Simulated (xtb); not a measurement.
Run report: CH₈N₂Sn, geometry relaxation (part 1 of 2)

The run: geometry relaxation of CH₈N₂Sn, SMILES N[CH2][SnH2][NH2]. Method and program: GFN2-xTB, GBSA solvent acetone (xtb 6.7.1 later snapshot).

The geometry was optimised with GFN2-xTB.

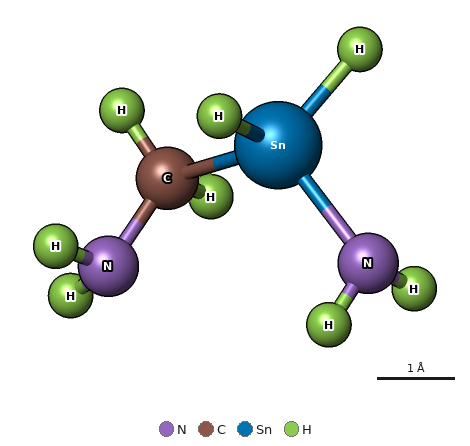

**Figure 1.** The input geometry (ball-and-stick view, seen at a tilt). Sticks mark near contacts. Bond lengths as drawn: C–H 1.09 Å, C–N 1.44 Å, C–Sn 2.22 Å, H–N 1.01 Å, H–Sn 1.68 to 1.69 Å and N–Sn 2.02 Å.

## Input (coord)
```
$coord angs
    -1.7023450     0.6281370     0.1068980  N
    -0.4526290     1.1511490    -0.3937310  C
     1.1855870    -0.1526840     0.3368870  Sn
     0.9680640    -2.1120670    -0.0946040  N
    -2.4865590     1.0310990    -0.3942320  H
    -1.8106180     0.8657540     1.0862460  H
    -0.2540150     2.1881400    -0.1116880  H
    -0.4534450     1.0937540    -1.4808710  H
     2.7185020     0.2422600    -0.2431690  H
     1.2804420    -0.1476490     2.0148840  H
     0.9586500    -2.3246300    -1.0840070  H
     0.1252650    -2.5185630     0.2912870  H
$end
```

## File .CHRG
```
0
```

## File .UHF
```
0
```

Command:
```bash
xtb coord --gbsa acetone --dipole --gfn 2 -o lax > xtb.out 2> xtb.err
```

## Output
```
* xtb version 6.7.1
   ID    Z sym.   atoms
    1    7 N      1, 4
    2    6 C      2
    3   50 Sn     3
    4    1 H      5-12

           -------------------------------------------------
          |                Calculation Setup                |
           -------------------------------------------------

          program call               : xtb coord --gbsa acetone --dipole --gfn 2 -o lax
          coordinate file            : coord
          omp threads                :                     1

           -------------------------------------------------
          |                 G F N 2 - x T B                 |
           -------------------------------------------------

      * Hamiltonian:
        H0-scaling (s, p, d)           1.850000    2.230000    2.230000
        zeta-weighting                 0.500000
      * Dispersion:
        s8                             2.700000
        a1                             0.520000
        a2                             5.000000
        s9                             5.000000
      * Repulsion:
        kExp                           1.500000    1.000000
        rExp                           1.000000
      * Coulomb:
        alpha                          2.000000
        third order                    shell-resolved
        anisotropic                    true
        a3                             3.000000
        a5                             4.000000
        cn-shift                       1.200000
        cn-exp                         4.000000
        max-rad                        5.000000

      * Solvation model:               GBSA
        Solvent                        acetone
        Parameter file                 internal GFN2-xTB/GBSA
        Dielectric constant                2.0700E+01
        Reference state                gsolv [1 M gas/solution]
        Free energy shift                  4.0156E-03 Eh       2.5198E+00 kcal/mol
        Temperature                        2.9815E+02 K
        Density                            7.9000E-01 kg/L
        Solvent mass                       5.8080E+01 g/mol
        Interaction kernel             Still
        Born radius scaling (c1)           1.6568E+00
        Born radii integrator          GBOBC
        Born offset                        0.0000E+00 a0       0.0000E+00 AA
        H-bond correction              true
        Ion screening                  false
        Surface tension                    1.0000E-05 Eh       1.5569E+01 dyn/cm
        Grid points                               230 per atom

          ...................................................
          :                      SETUP                      :
          :.................................................:
          :  # basis functions                  30          :
          :  # atomic orbitals                  29          :
          :  # shells                           17          :
          :  # electrons                        26          :
          :  max. iterations                   250          :
          :  Hamiltonian                  GFN2-xTB          :
          :  restarted?                      false          :
          :  GBSA solvation                   true          :
          :  PC potential                    false          :
          :  electronic temp.          300.0000000     K    :
          :  accuracy                    1.0000000          :
          :  -> integral cutoff          0.2500000E+02      :
          :  -> integral neglect         0.1000000E-07      :
          :  -> SCF convergence          0.1000000E-05 Eh   :
          :  -> wf. convergence          0.1000000E-03 e    :
          :  Broyden damping             0.4000000          :
          :  net charge                          0          :
          :  unpaired electrons                  0          :
          ...................................................

 iter      E             dE          RMSdq      gap      omega  full diag
   1    -13.5052099 -0.135052E+02  0.965E+00    2.86       0.0  T
   2    -13.3247249  0.180485E+00  0.164E+01    5.95       1.0  T
   3    -14.1384641 -0.813739E+00  0.826E+00    4.80       1.0  T
   4    -14.1429017 -0.443762E-02  0.684E+00    4.73       1.0  T
   5    -14.2252832 -0.823815E-01  0.136E+00    4.48       1.0  T
   6    -14.2330237 -0.774054E-02  0.111E+00    4.38       1.0  T
   7    -14.2334015 -0.377735E-03  0.627E-01    4.42       1.0  T
   8    -14.2336638 -0.262335E-03  0.198E-01    4.46       1.0  T
   9    -14.2336783 -0.145277E-04  0.230E-01    4.47       1.0  T
  10    -14.2337242 -0.458515E-04  0.127E-02    4.46       2.3  T
  11    -14.2337241  0.745388E-07  0.235E-02    4.45       1.2  T
  12    -14.2337242 -0.137678E-06  0.109E-02    4.46       2.6  T
  13    -14.2337243 -0.410661E-07  0.478E-03    4.46       6.0  T
  14    -14.2337243 -0.134558E-07  0.306E-04    4.46      94.3  T
  15    -14.2337243  0.254374E-10  0.247E-04    4.46     116.7  T

   *** convergence criteria satisfied after 15 iterations ***

         #    Occupation            Energy/Eh            Energy/eV
      -------------------------------------------------------------
         1        2.0000           -0.7731508             -21.0385
       ...           ...                  ...                  ...
         7        2.0000           -0.4968641             -13.5204
         8        2.0000           -0.4812187             -13.0946
         9        2.0000           -0.4537471             -12.3471
        10        2.0000           -0.4351680             -11.8415
        11        2.0000           -0.4287846             -11.6678
        12        2.0000           -0.3921221             -10.6702
        13        2.0000           -0.3701304             -10.0718 (HOMO)
        14                         -0.2063827              -5.6160 (LUMO)
        15                         -0.1269838              -3.4554
        16                         -0.1129029              -3.0722
        17                         -0.0890757              -2.4239
        18                         -0.0457609              -1.2452
       ...                                ...                  ...
        29                          0.7031465              19.1336
      -------------------------------------------------------------
                  HL-Gap            0.1637477 Eh            4.4558 eV
             Fermi-level           -0.2882565 Eh           -7.8439 eV

 SCC (total)                   0 d,  0 h,  0 min,  0.009 sec
 SCC setup                      ...        0 min,  0.000 sec (  4.269%)
 Dispersion                     ...        0 min,  0.000 sec (  0.774%)
 classical contributions        ...        0 min,  0.000 sec (  0.144%)
 integral evaluation            ...        0 min,  0.001 sec ( 10.617%)
 iterations                     ...        0 min,  0.005 sec ( 59.191%)
 molecular gradient             ...        0 min,  0.002 sec ( 23.646%)
 printout                       ...        0 min,  0.000 sec (  1.173%)

         :::::::::::::::::::::::::::::::::::::::::::::::::::::
         ::                     SUMMARY                     ::
         :::::::::::::::::::::::::::::::::::::::::::::::::::::
         :: total energy             -14.101216596540 Eh    ::
         :: w/o Gsasa/hb/shift       -14.091022379178 Eh    ::
         :: gradient norm              0.002681248385 Eh/a0 ::
         :: HOMO-LUMO gap              4.455800821400 eV    ::
         ::.................................................::
         :: SCC energy               -14.233708853861 Eh    ::
         :: -> isotropic ES            0.029097667120 Eh    ::
         :: -> anisotropic ES          0.002873091475 Eh    ::
         :: -> anisotropic XC          0.011268012798 Eh    ::
         :: -> dispersion             -0.006218979107 Eh    ::
         :: -> Gsolv                  -0.011509726337 Eh    ::
         ::    -> Gelec               -0.001315508975 Eh    ::
         ::    -> Gsasa               -0.010149791046 Eh    ::
         ::    -> Ghb                 -0.004059977321 Eh    ::
         ::    -> Gshift               0.004015551005 Eh    ::
         :: repulsion energy           0.132492257321 Eh    ::
         :: add. restraining           0.000000000000 Eh    ::
         :: total charge               0.000000000000 e     ::
         :::::::::::::::::::::::::::::::::::::::::::::::::::::

      -----------------------------------------------------------
     |                   =====================                   |
     |                        A N C O P T                        |
     |                   =====================                   |
     |               Approximate Normal Coordinate               |
     |                Rational Function Optimizer                |
      -----------------------------------------------------------

          ...................................................
          :                      SETUP                      :
          :.................................................:
          :   optimization level               lax          :
          :   max. optcycles                   200          :
          :   ANC micro-cycles                  20          :
          :   degrees of freedom                30          :
          :.................................................:
          :   RF solver                   davidson          :
          :   write xtbopt.log                true          :
          :   linear?                        false          :
          :   energy convergence         0.2000000E-04 Eh   :
          :   grad. convergence          0.2500000E-02 Eh/α :
          :   maximum RF displ.          1.0000000          :
          :   Hlow (freq-cutoff)         0.1000000E-01      :
          :   Hmax (freq-cutoff)         5.0000000          :
          :   S6 in model hess.         20.0000000          :
          ...................................................

generating ANC from exact Hessian ...
Using Lindh-Hessian (1995)
 Shifting diagonal of input Hessian by    9.5081327068919832E-003
 Lowest  eigenvalues of input Hessian
    0.000000    0.000000    0.000000    0.000000    0.000000    0.000000
    0.010000    0.010277    0.010617    0.011314    0.011743    0.012194
    0.012462    0.013125    0.015029    0.032192    0.038146    0.039594
 Highest eigenvalues
    0.927206    1.068720    1.088648    1.252586    1.343907    1.444556

........................................................................
.............................. CYCLE    1 ..............................
........................................................................

 iter      E             dE          RMSdq      gap      omega  full diag
   1    -14.2337243 -0.142337E+02  0.378E-05    4.46       0.0  T
   2    -14.2337243  0.273559E-12  0.112E-05    4.46    2586.2  T
   3    -14.2337243 -0.635936E-12  0.225E-05    4.46    1280.3  T
     SCC iter.                  ...        0 min,  0.001 sec
     gradient                   ...        0 min,  0.002 sec
 * total energy  :   -14.1012166 Eh     change       -0.3548273E-10 Eh
   gradient norm :     0.0026809 Eh/α   predicted     0.0000000E+00 (-100.00%)
   displ. norm   :     0.0467599 α      lambda       -0.4497603E-04
   maximum displ.:     0.0245195 α      in ANC's #5, #4, #8, ...

........................................................................
.............................. CYCLE    2 ..............................
........................................................................

 iter      E             dE          RMSdq      gap      omega  full diag
   1    -14.2336565 -0.142337E+02  0.116E-01    4.41       0.0  T
   2    -14.2336564  0.156558E-06  0.675E-02    4.41       1.0  T
   3    -14.2336497  0.668130E-05  0.840E-02    4.41       1.0  T
   4    -14.2336606 -0.109559E-04  0.246E-02    4.41       1.2  T
   5    -14.2336612 -0.515587E-06  0.681E-03    4.41       4.2  T
   6    -14.2336612 -0.776066E-07  0.509E-03    4.41       5.7  T
   7    -14.2336613 -0.273664E-07  0.145E-03    4.41      19.9  T
   8    -14.2336613 -0.183373E-08  0.378E-04    4.41      76.3  T
   9    -14.2336613 -0.152310E-09  0.106E-04    4.41     272.8  T
     SCC iter.                  ...        0 min,  0.003 sec
     gradient                   ...        0 min,  0.002 sec
 * total energy  :   -14.1012307 Eh     change       -0.1411781E-04 Eh
   gradient norm :     0.0016682 Eh/α   predicted    -0.2253665E-04 (  59.63%)
   displ. norm   :     0.0358089 α      lambda       -0.2255715E-04
   maximum displ.:     0.0233662 α      in ANC's #8, #10, #12, ...

   *** GEOMETRY OPTIMIZATION CONVERGED AFTER 2 ITERATIONS ***

------------------------------------------------------------------------
 total energy gain   :        -0.0000141 Eh       -0.0089 kcal/mol
 total RMSD          :         0.0134984 a0        0.0071 Å
 total power (kW/mol):        -0.0185332 (step)   -3.0064 (real)
------------------------------------------------------------------------

 ANCopt (total)                0 d,  0 h,  0 min,  0.012 sec
 optimizer setup                ...        0 min,  0.000 sec (  0.605%)
 model hessian                  ...        0 min,  0.001 sec (  8.428%)
 ANC generation                 ...        0 min,  0.000 sec (  2.431%)
 coordinate transformation      ...        0 min,  0.000 sec (  0.299%)
 single point calculation       ...        0 min,  0.010 sec ( 83.685%)
 optimization log               ...        0 min,  0.000 sec (  1.546%)
 hessian update                 ...        0 min,  0.000 sec (  0.079%)
 rational function              ...        0 min,  0.000 sec (  1.912%)

================
 final structure:
================
$coord angs
       -1.70969716199178        0.63018550703316        0.10791130187181      N
       -0.45727576589451        1.14939352576704       -0.39181729092228      C
        1.19111809066346       -0.15298564945648        0.32871593906654      Sn
        0.97078968045843       -2.11583978279766       -0.09418974938769      N
       -2.49092370379898        1.03480513141332       -0.39567869088184      H
       -1.81787830202569        0.87089072070728        1.08615122475610      H
       -0.25472246555525        2.18576879041855       -0.10969962091430      H
       -0.45537400005775        1.09157949629569       -1.47908202011289      H
        2.73128472487440        0.24089078058533       -0.23644578652837      H
        1.28506477560630       -0.14862594968074        2.01066821263263      H
        0.95994187519493       -2.32640586035116       -1.08333775810056      H
        0.12457125252646       -2.51495670993433        0.29070423852085      H
$end
```

Time and hardware: the xtb run behind this (12 atoms in its input) needed 0.06 s of wall time on one thread of Arm Neoverse N1. The host was shared with other jobs, which can slow a run.
